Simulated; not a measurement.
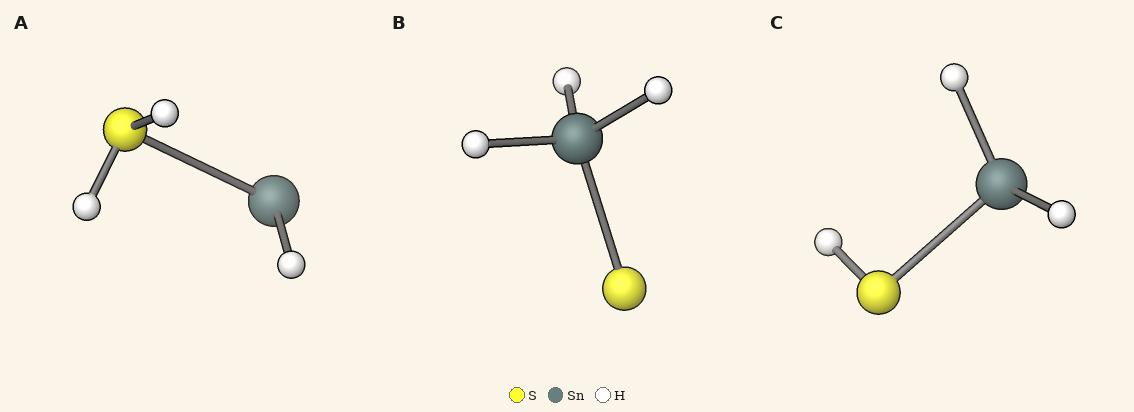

3 stationary structures of one formula. The species is neutral and a spin doublet. Geometries: PBE0-D4/def2-TZVP. Electronic energies: UHF-CCSD(T) (frozen core)/def2-TZVPP, without zero-point energy. No frequency run is at hand to confirm each as a minimum.

> Which structure is the most stable?

C is lowest (C1); A lies 10.6 kcal/mol above it, B lies 15.3 kcal/mol above it.

Cost: 3 timed runs behind this (CCSD(T)/def2-TZVPP; inputs of 5 atoms) took 44 to 49 s of wall time each, on 2 threads of Arm Neoverse V2. The hosts were shared, so the times are rough. The program was a development build.
